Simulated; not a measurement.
# Breaking a chain at one bond: linear Ir chain

Runs of a linear Ir chain, by LDA; each point is a run of its own. Spin–orbit coupling is left out. The vertical scale is logarithmic.

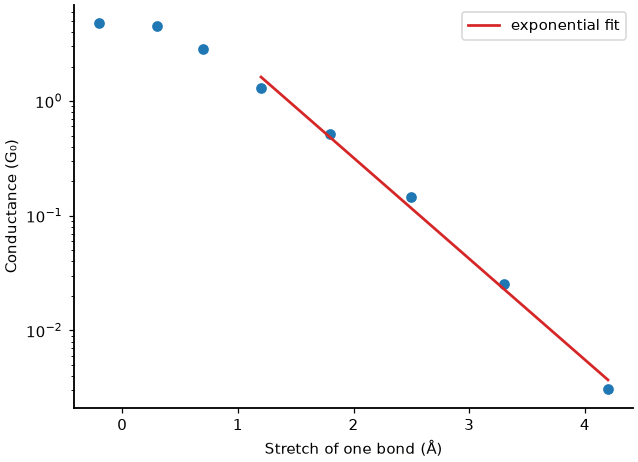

With the bond near its usual length the chain conducts 4.80 G₀; stretched by 4.2 Å it has 0.0031 G₀ left. Beyond 0.9 Å of stretch the conductance falls by a factor e for every 0.49 Å, which is a decay of β = 2.03 per Å. Single conductances are uncertain: the largest of the program's own error estimates, for steps of the potential in the leads, reaches 10 %, and others add to it. The chain's moments change along the way: without their signs they add up to between 6.7 and 8.7 μB a cell. Part of the change may come from them.

| Stretch of one bond (Å) | Conductance (G₀) |
| --- | --- |
| −0.2 | 4.8 |
| 0.3 | 4.5 |
| 0.7 | 2.8 |
| 1.2 | 1.3 |
| 1.8 | 0.52 |
| 2.5 | 0.15 |
| 3.3 | 0.025 |
| 4.2 | 0.0031 |

Values given without a source come from calculations.

Wall times in the study that this comes from, which may hold more runs than are used here (SCF, transmission and DOS, LDA, spin-polarised, Ir, 12 atoms, cutoff 420 eV), all on 4 threads of Arm Neoverse V2, shared host:

| k-mesh | runs | wall time |
| --- | --- | --- |
| 1×1×5 | 6 | 80 s to 1.7 min each |
| 1×1×4 | 2 | 1.7 min each |
